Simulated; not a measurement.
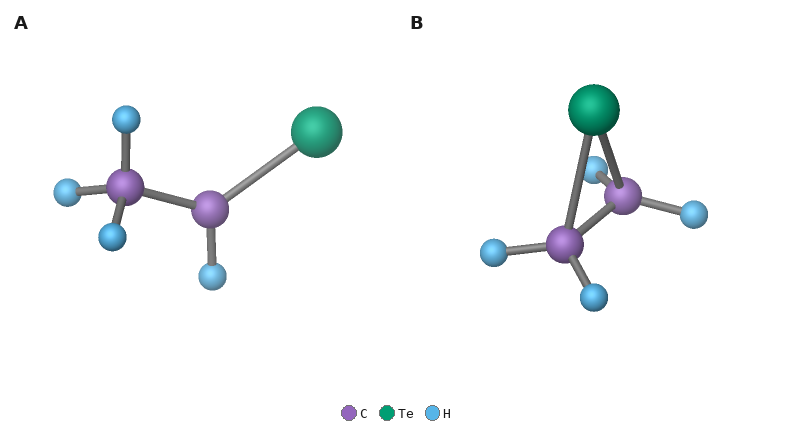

2 stationary structures of one formula. Geometries: PBE0-D4/def2-TZVP. Electronic energies: PBE0-D4/def2-TZVPP, without zero-point energy. No frequency run is at hand to confirm each as a minimum. Each is one conformer, not always the lowest.

Rank them by energy, lowest first.

B is lowest (C2v); A lies 11.2 kcal/mol above it (Cs).

Give E(B) − E(A) in kcal/mol at these levels too: RHF-CCSD(T) (frozen core)/def2-TZVPP; PBE0-D4/def2-TZVP; ωB97M-V/def2-TZVPP; B3LYP-D4/def2-TZVPP; PBE-D4/def2-TZVPP; PBE0-D4/def2-TZVPP; r2SCAN-D4/def2-TZVPP.

```csv
level,E(B) − E(A) (kcal/mol)
RHF-CCSD(T) (frozen core)/def2-TZVPP,−8.0
PBE0-D4/def2-TZVP,−11.1
ωB97M-V/def2-TZVPP,−11.0
B3LYP-D4/def2-TZVPP,−7.9
PBE-D4/def2-TZVPP,−9.4
PBE0-D4/def2-TZVPP,−11.2
r2SCAN-D4/def2-TZVPP,−9.8
```

Timing: 14 timed runs behind this (inputs of 7 atoms) needed 1.7 to 56 s of wall time each (median 3.7 s), on 2 threads of Arm Neoverse V1. The hosts were shared, and the program was a development build.
